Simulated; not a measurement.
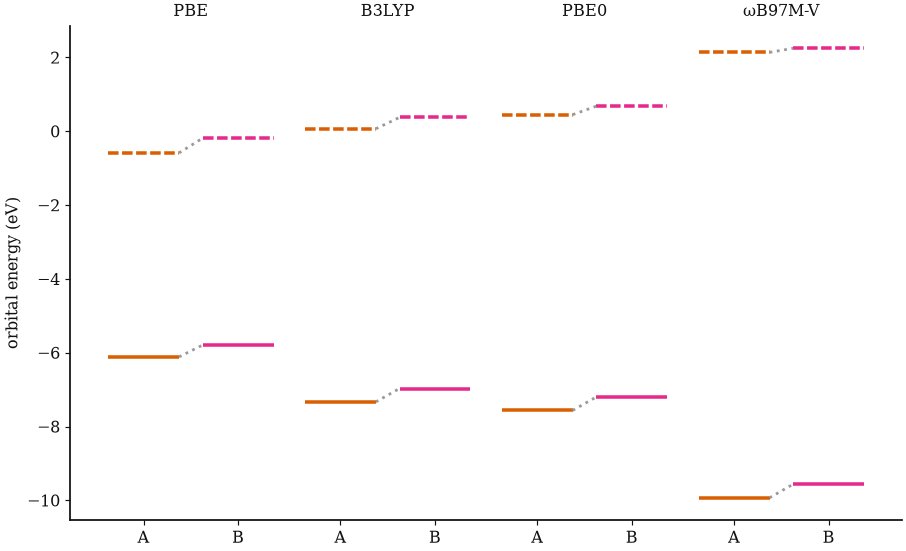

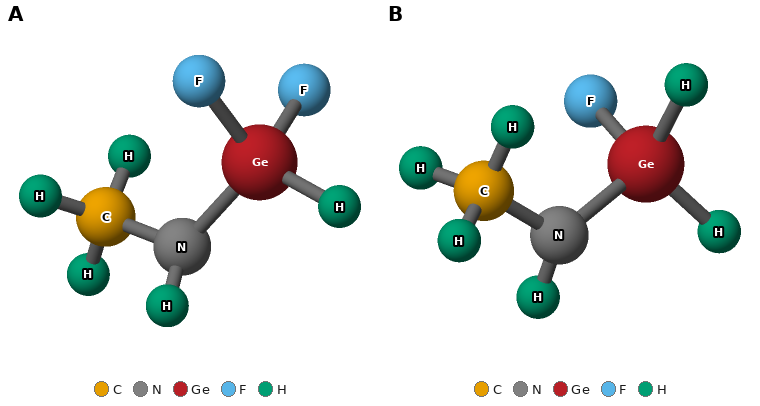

One change: A, CH₅F₂GeN (SMILES C[NH][GeH]([F])[F]), becomes B, CH₆FGeN (SMILES C[NH][GeH2][F]). F on Ge is replaced by H. HOMO (solid) and LUMO (dashed) computed in def2-TZVPP at PBE0-D4/def2-TZVP geometries, both minima by their frequencies, gas phase. Empty levels above zero depend strongly on the basis.

Q: What does the change do to HOMO and LUMO?

A: PBE: the HOMO rises by 0.32 eV, the LUMO rises by 0.40 eV, and the separation goes from 5.53 to 5.61 eV. B3LYP: the HOMO rises by 0.36 eV, the LUMO rises by 0.31 eV, and the separation goes from 7.40 to 7.35 eV. PBE0: the HOMO rises by 0.36 eV, the LUMO rises by 0.23 eV, and the separation goes from 8.01 to 7.88 eV. ωB97M-V: the HOMO rises by 0.37 eV, the LUMO rises by 0.11 eV, and the separation goes from 12.07 to 11.81 eV.

Q: Do the functionals agree on the effect?

A: They agree on the direction for both levels; the HOMO shift lies between 0.32 and 0.37 eV and the LUMO shift between 0.11 and 0.40 eV, while the separations themselves differ by up to 6.5 eV between functionals.

Known limits of this run: one conformer of each flexible molecule.
